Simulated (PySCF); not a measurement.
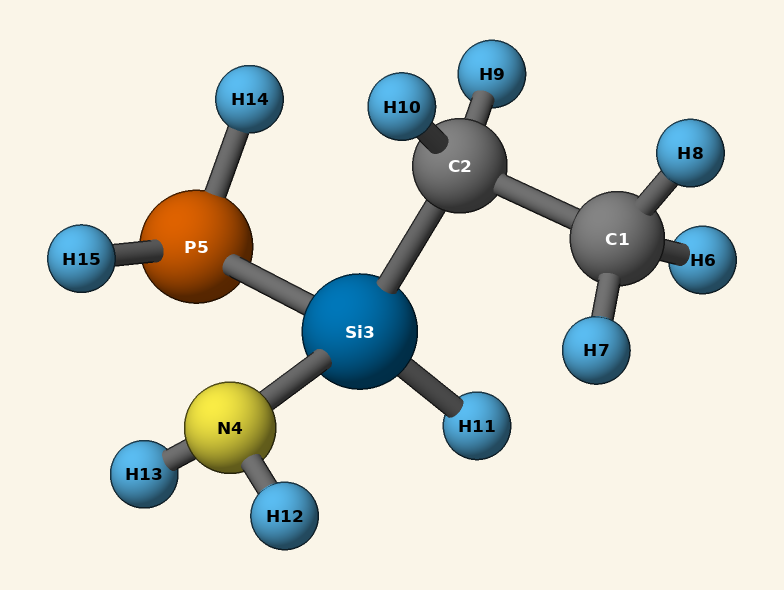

Geometry: a frame of a GFN2-xTB molecular-dynamics simulation, not a minimum. Level of theory: GIAO PBE0/pcSseg-1 NMR shielding, non-relativistic, gas phase (PySCF 2.14.0). Principal shieldings σ11 ≤ σ22 ≤ σ33, span Ω = σ33 − σ11, skew κ = 3(σiso − σ22)/Ω.

Give the shielding tensors of the N atoms.

```json
{"atom": "N4", "σ11": "227.7", "σ22": "246.3", "σ33": "284.3", "σiso": "252.8", "Ω": "56.6", "κ": "0.34"}
```

Shieldings and span in ppm.

Timing: the PBE0/pcSseg-1 NMR shielding run behind this (15 atoms in its input) took 38 s (wall time) on one thread (processor not recorded).
